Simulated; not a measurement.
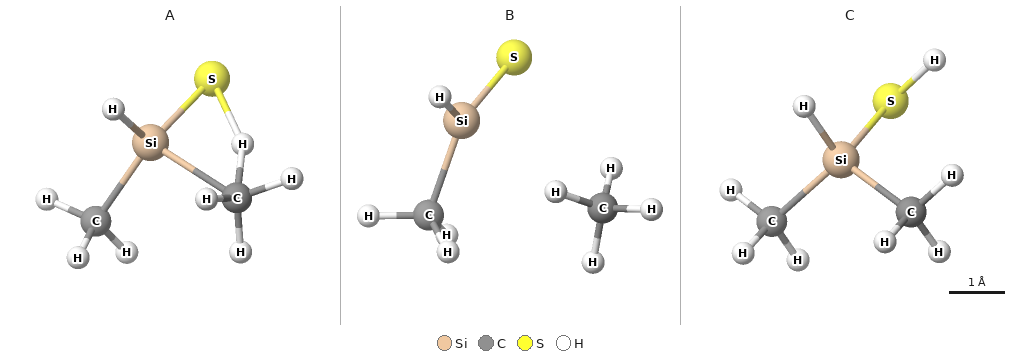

Three geometries of C2H8SSi: a saddle point and the two minima that it joins, in shuffled order. A ball-and-stick model, seen at a tilt. Sticks join atoms that are closer than about 1.2 times the sum of their covalent radii (a little more with hydrogen).

Stationary points at PBE0-D4/def2-TZVP, single-point energies with CCSD(T)/CBS (def2-TZVPP where no basis is named). The energies are electronic, without zero-point or thermal terms, and both ends are the minima reached downhill from the saddle, with any fragments still in contact. CCSD(T)/CBS stands for a frozen-core estimate: MP2 correlation extrapolated from def2-TZVPP and def2-QZVPP, CCSD(T) minus MP2 from the smaller set.

### Identify the saddle point and describe the reaction.

Frame A is the saddle point. Counted by bonded pieces, C holds C₂H₈SSi and B holds CH₄ + CH₄SSi. From C over the saddle to B, a bond forms: C–H (3.34 → 1.36 → 1.09 Å). Bonds break: C–Si (1.87 → 2.10 → 3.50 Å), H–S (1.34 → 1.82 → 3.47 Å). The saddle has one imaginary mode, 1233i cm⁻¹. With CCSD(T)/CBS the barrier is 2.37 eV from C and 1.37 eV from B, and B lies 1.00 eV above C.

Cost: 3 of the runs behind this (PBE0-D4/def2-TZVP vibrational analysis; inputs of 12 atoms) needed 90 to 95 s of wall time each, on 4 threads of Intel Xeon Platinum 8488C. Launch command: `dft run in.yaml --threads 4 --pin off --events-out ev --progress --plain --max-ram 9574MiB`. The hosts were shared, and the program was a development build.
